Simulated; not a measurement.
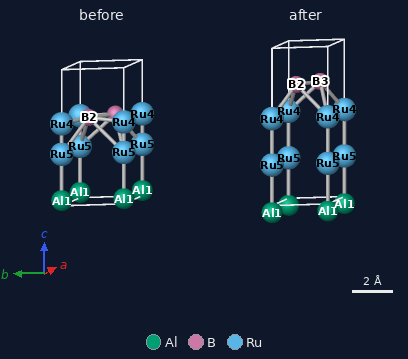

The structure of a crystal of AlB2Ru2 (a generated structure, set up in P6mm) (coarse preliminary run) before (left) and after (right) a relaxation, at one scale.

The picture is a ball-and-stick view of the cell of the calculation, seen from a free direction.

These are results of DFT PBE, scalar-relativistic, plane waves, PAW, not measurements.

The input:
```yaml
crystal:
  lattice:
    - [3.24336279, 0.0, 0.0]
    - [-1.6216814, 2.80883457, 0.0]
    - [0.0, 0.0, 6.98353584]
  atoms:
    - { symbol: Al, position: [0.0, 0.0, 0.03851965] }
    - { symbol: B, position: [0.33333333, 0.66666667, 0.62410707] }
    - { symbol: B, position: [0.66666667, 0.33333333, 0.62410707] }
    - { symbol: Ru, position: [0.0, 0.0, 0.60235587] }
    - { symbol: Ru, position: [0.0, 0.0, 0.37845003] }
basis:
  ecutwfc: 420
kpoints:
  mp_grid: { grid: [6, 6, 4] }
hamiltonian:
  xc: pbe
scf:
  occupations: { method: gaussian, width: 0.1 }
  lower_state_search: "off"
output:
  forces: true
  stress: true
  eigenvalues: true
relax:
  adjacent_minimum: "off"
  f_tol: 0.04
  max_steps: 70
  cell: { stress_tol: 0.4 }
```

Run as
```bash
dft run input.yaml --threads 1 --pin off --max-ram 2560MiB --backend cpu --events-out ev --progress --plain --runs-dir out
```

Question: Describe what moved and what it gained.

Answer: The energy falls by 4428 meV per atom in 15 accepted moves (17 points after the start). The largest force component goes from 67 to 0.0037 eV/Å. Pressure: 158.86 GPa at the start and 0.01 GPa at the end. At 2 points the geometry stayed and the basis and grid were re-selected for the new cell (energy shift of 3.1 meV per atom at most each time). The largest moves relative to the cell, 1.02 Å, are those of B2 and B3. B3 goes along +c. Largest moves by element: B 1.02 Å, Ru 0.97 Å, Al 0.67 Å. Cell: a = b 3.243 → 2.913 Å (−10.2 %), c 6.984 → 8.075 Å (+15.6 %). Volume −6.7 %. Among the contacts that change: B2–Ru5 2.540 → 4.317 Å, Al1–B2 3.447 → 2.361 Å, Ru4–Ru5 1.564 → 2.385 Å, B2–Ru4 1.879 → 2.315 Å. Bond angles that change, for instance: Ru4–B2–Ru4 119.4° → 78.0°, B3–B2–Ru4 175.4° → 136.6°, B3–B2–Ru4 60.1° → 68.7°. The space group stays P6mm (No. 183). Cost: 2.4 min on 1 thread of Intel(R) Xeon(R) Processor @ 2.50GHz (Skylake/Cascade Lake) (shared host), peak memory 0.39 GiB.
